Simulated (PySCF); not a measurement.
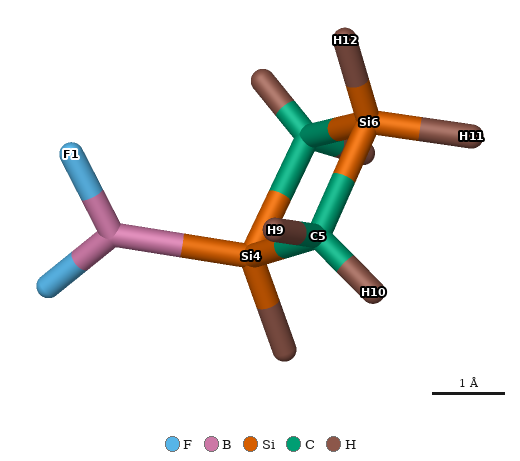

*The structure as given in the input (stick view, seen at a tilt; atoms are numbered from 1 in the order of the input).*

Bond lengths as drawn: B–F 1.30 to 1.35 Å, B–Si 1.97 Å, C–H 1.04 to 1.11 Å, C–Si 1.84 to 1.95 Å and H–Si 1.40 to 1.53 Å.

**C₂H₇BF₂Si₂: excited-state calculation**

The run: excited-state calculation of C₂H₇BF₂Si₂, SMILES FB(F)[SiH]1C[SiH2]C1. Method and program: TDDFT B3LYP/def2-SVPD, vertical, gas phase, core orbitals frozen in the response (PySCF 2.14.0).

The geometry comes from this level: GFN2-xTB, normal-mode sample at 300 K. It belongs to a series of runs on one base structure; here: normal-mode sample 1 at 300 K.

### Log
```
coarse grid: 13024 points
cycle   1  E = -883.4356048903  dE =  6.712e-01  |g| = 8.035e-01  |ddm| = 4.908e+00
cycle   2  E = -883.2289368802  dE =  2.067e-01  |g| = 1.272e+00  |ddm| = 2.075e+00
cycle   3  E = -883.5735767268  dE = -3.446e-01  |g| = 5.683e-02  |ddm| = 1.247e+00
cycle   4  E = -883.5742071110  dE = -6.304e-04  |g| = 2.943e-02  |ddm| = 1.416e-01
cycle   5  E = -883.5743910028  dE = -1.839e-04  |g| = 9.494e-03  |ddm| = 4.161e-02
cycle   6  E = -883.5744153349  dE = -2.433e-05  |g| = 2.129e-03  |ddm| = 1.575e-02
cycle   7  E = -883.5744164382  dE = -1.103e-06  |g| = 5.319e-04  |ddm| = 3.493e-03
final grid: 118288 points
cycle   8  E = -883.6887027172  dE = -4.773e-05  |g| = 4.482e-03  |ddm| = 6.764e-02
cycle   9  E = -883.6886966795  dE =  6.038e-06  |g| = 6.775e-03  |ddm| = 1.191e-02
cycle  10  E = -883.6887076973  dE = -1.102e-05  |g| = 3.386e-04  |ddm| = 7.180e-03
cycle  11  E = -883.6887077141  dE = -1.673e-08  |g| = 2.127e-04  |ddm| = 6.668e-04
cycle  12  E = -883.6887077218  dE = -7.783e-09  |g| = 6.422e-05  |ddm| = 2.563e-04
cycle  13  E = -883.6887077228  dE = -9.798e-10  |g| = 1.148e-05  |ddm| = 9.779e-05
```

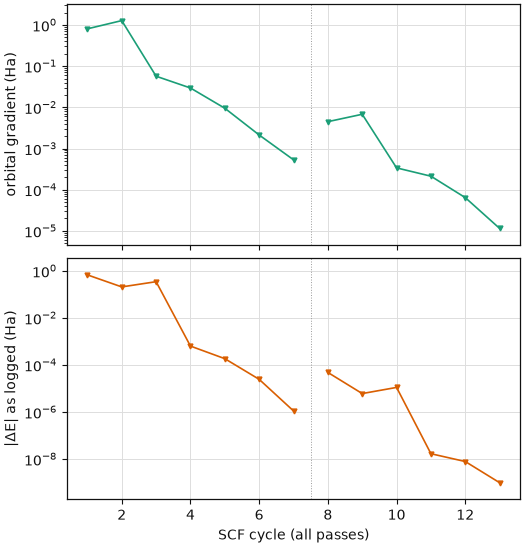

*Convergence of the self-consistent field: orbital gradient and size of the energy change against the SCF cycle. The dotted line marks the change from a coarse to the final integration grid.*

The first 7 cycles use a coarse grid, the final grid takes over at cycle 8, and the field converges after 13 cycles in all.

```
converged SCF energy = -883.6887077228

Static polarisability (au): isotropic 88.373, principal 78.334 80.672 106.113

Singlet excitations
state   eV       nm        f      main configurations
  1   4.8848    253.8   0.01168   H->L 0.99
  2   5.4499    227.5   0.00564   H-1->L 0.98
  3   6.0575    204.7   0.18071   H-2->L 0.93
  4   6.2975    196.9   0.01009   H-3->L 0.92
  5   6.5176    190.2   0.00129   H->L+1 0.98

Triplet excitations (Tamm-Dancoff, eV): 4.3583 5.0914
```

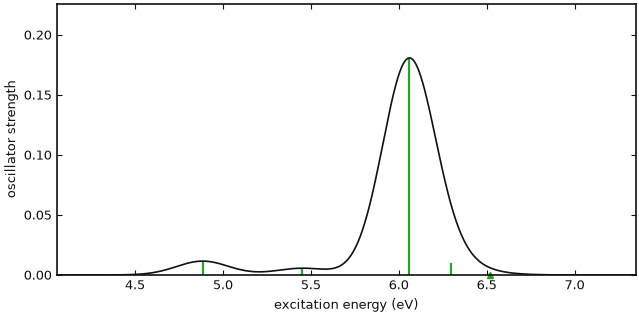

*Computed excitations as sticks (degenerate states added up, dark ones marked on the axis), with a Gaussian envelope of 0.35 eV full width at half maximum, scaled to the tallest.*

Of the 5 states the lowest lies at 4.88 eV (f = 0.012); the strongest line is at 6.06 eV, or 205 nm (f = 0.181).

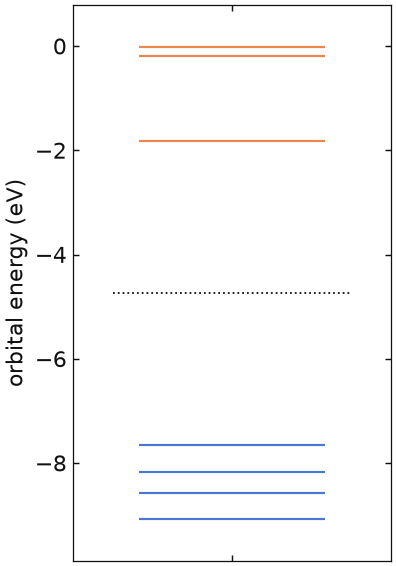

*Orbital energies near the frontier; the dotted line parts filled from empty levels, and levels within 0.02 eV of each other stand side by side.*

Highest filled −7.65 eV, lowest empty −1.82 eV, 5.83 eV apart.

This output came from the following input.

### Input file
```
{"job": {"kind": "uv", "xc": "B3LYP", "basis": "def2-SVPD", "nstates": 5, "ntriplets": 2}, "charge": 0, "multiplicity": 1}
F      2.872217     0.076690    -0.394520
B      2.213770    -0.813334     0.290778
F      3.100570    -1.441858     1.097593
Si     0.278824    -0.785824     0.656522
C     -0.820610    -0.824962    -0.900593
Si    -1.260991     0.959670    -0.772391
C     -0.235158     1.089311     0.799409
H     -0.253714    -1.777417     1.694641
H     -0.329409    -1.084264    -1.866725
H     -1.690393    -1.494348    -0.771088
H     -2.705783     0.967395    -0.623442
H     -0.885071     1.798326    -1.834715
H      0.516275     1.812498     0.784460
H     -0.921381     1.195690     1.668007
```

The first line tells a small driver script what to run in PySCF; the rest is the geometry in Å.

Run as:
```bash
OMP_NUM_THREADS=1 python <driver script> task.json out
```

### Results in brief

| quantity | value |
| --- | --- |
| outcome | converged |
| total energy | −883.688708 hartree |
| HOMO | −7.65 eV |
| LUMO | −1.82 eV |
| dipole moment | 1.58 D |
| mean polarisability | 88.37 a.u. |
| lowest singlet excitation | 4.88 eV |
| hardware | 1 CPU thread, shared host |
| wall time | 39 s |
| peak memory | 0.86 GiB |
